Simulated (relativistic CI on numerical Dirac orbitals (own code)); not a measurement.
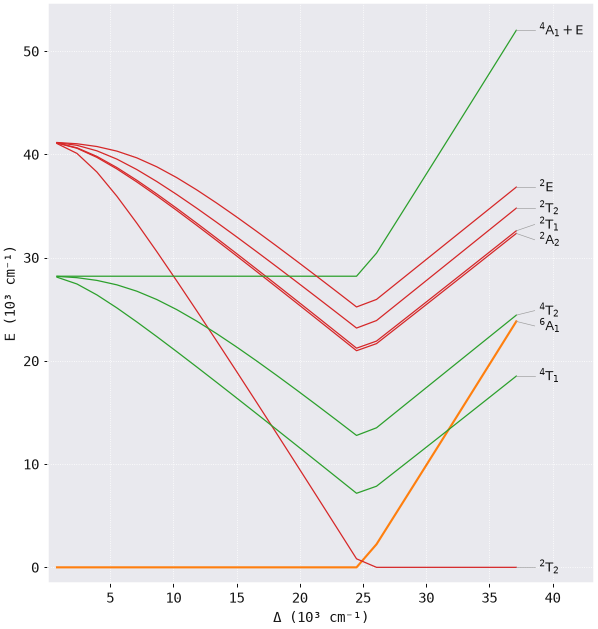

Energies of the terms of d⁵ in an octahedral field as Δ is swept, with B = 790 cm⁻¹, C = 4,060 cm⁻¹. Parametric ligand-field model of a d shell (Racah B and C, crystal field, no spin-orbit coupling), computed by exact diagonalisation. Parity subscripts are left off.

Where does the ground state change, and which bands are spin-allowed?

Answer. The ground state changes: ⁶A₁ from Δ = 790 cm⁻¹, then ²T₂ from Δ = 26,070 cm⁻¹. This is a change of spin, from S = 2.5 to S = 0.5, between Δ = 24,490 cm⁻¹ and Δ = 26,070 cm⁻¹. At Δ = 26,070 cm⁻¹ the lowest spin-allowed transitions from ²T₂ go to ²A₂ at 21,700 cm⁻¹ (461 nm), ²T₁ at 21,900 cm⁻¹ (456 nm) and ²T₂ at 23,900 cm⁻¹ (418 nm).
